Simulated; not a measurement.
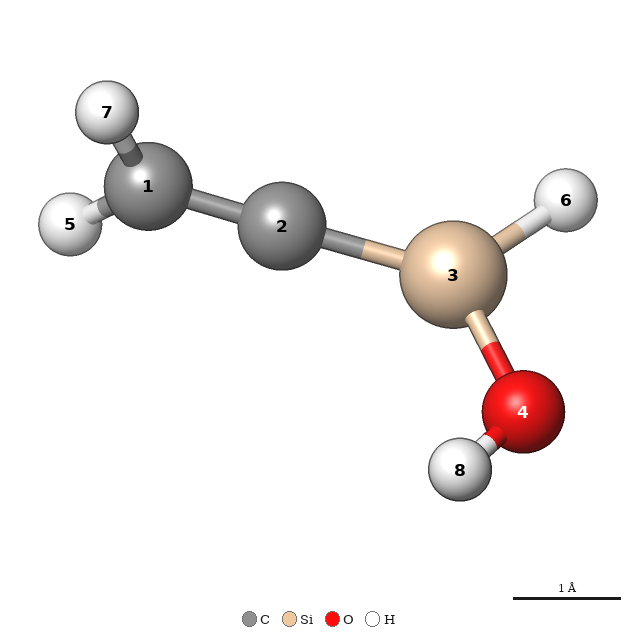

Orthographic view with a scale bar. The computed structure is the end point of a PBE0-D4/def2-TZVP optimisation. No frequency run is at hand to confirm it as a minimum.

Give an XYZ file in the frame of the picture: x to the right, y up, z towards the viewer, origin at the mean of the atomic positions.

```xyz
8
C2H4OSi
C   -1.67   0.72  -0.12
C   -0.41   0.35  -0.15
Si   1.19  -0.11  -0.20
O    1.85  -1.39   0.56
H   -2.40   0.36  -0.85
H    2.25   0.59  -0.94
H   -2.06   1.41   0.63
H    1.25  -1.94   1.09
```

Time and hardware: the PBE0-D4/def2-TZVP run behind this (8 atoms in its input) took 33 s of wall time on 2 threads of Arm Neoverse V2. The host was shared, and the program was a development build.
